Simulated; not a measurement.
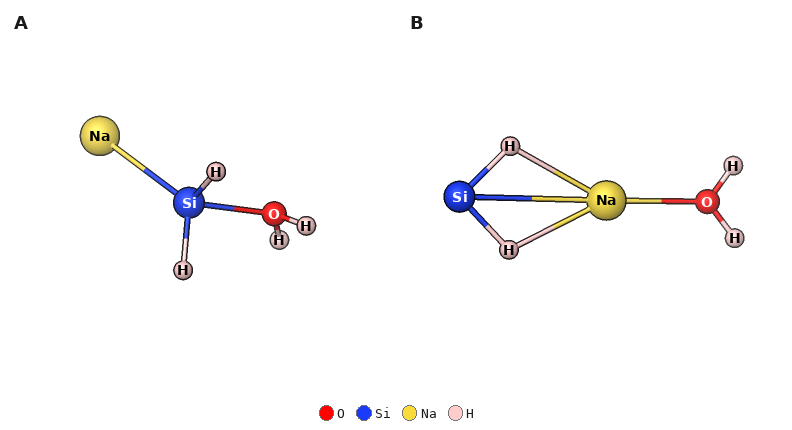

2 stationary structures of one formula. The species has charge +1 and is a spin singlet. Geometries: PBE0-D4/def2-TZVP. Electronic energies: r2SCAN-D4/def2-TZVPP, without zero-point energy. No frequency run is at hand to confirm each as a minimum. Each is one conformer, not always the lowest.

**Which is lowest in energy, and by how much?**

A is lowest (C1); B lies 0.728 eV above it.

Give E(B) − E(A) in eV at these levels too: PBE0-D4/def2-TZVP; PBE0-D4/def2-TZVPP; PBE-D4/def2-TZVPP; RHF-CCSD(T) (frozen core)/def2-TZVPP; ωB97M-V/def2-TZVPP; r2SCAN-D4/def2-TZVPP; B3LYP-D4/def2-TZVPP.

| level | E(B) − E(A) (eV) |
| --- | --- |
| PBE0-D4/def2-TZVP | +0.704 |
| PBE0-D4/def2-TZVPP | +0.709 |
| PBE-D4/def2-TZVPP | +0.656 |
| RHF-CCSD(T) (frozen core)/def2-TZVPP | +0.523 |
| ωB97M-V/def2-TZVPP | +0.568 |
| r2SCAN-D4/def2-TZVPP | +0.728 |
| B3LYP-D4/def2-TZVPP | +0.526 |

Timing: 14 timed runs behind this (inputs of 7 atoms) took 1.7 to 41 s of wall time each (median 3.6 s), on 2 threads of Arm Neoverse V1. The hosts were shared with other jobs. The program was a development build.
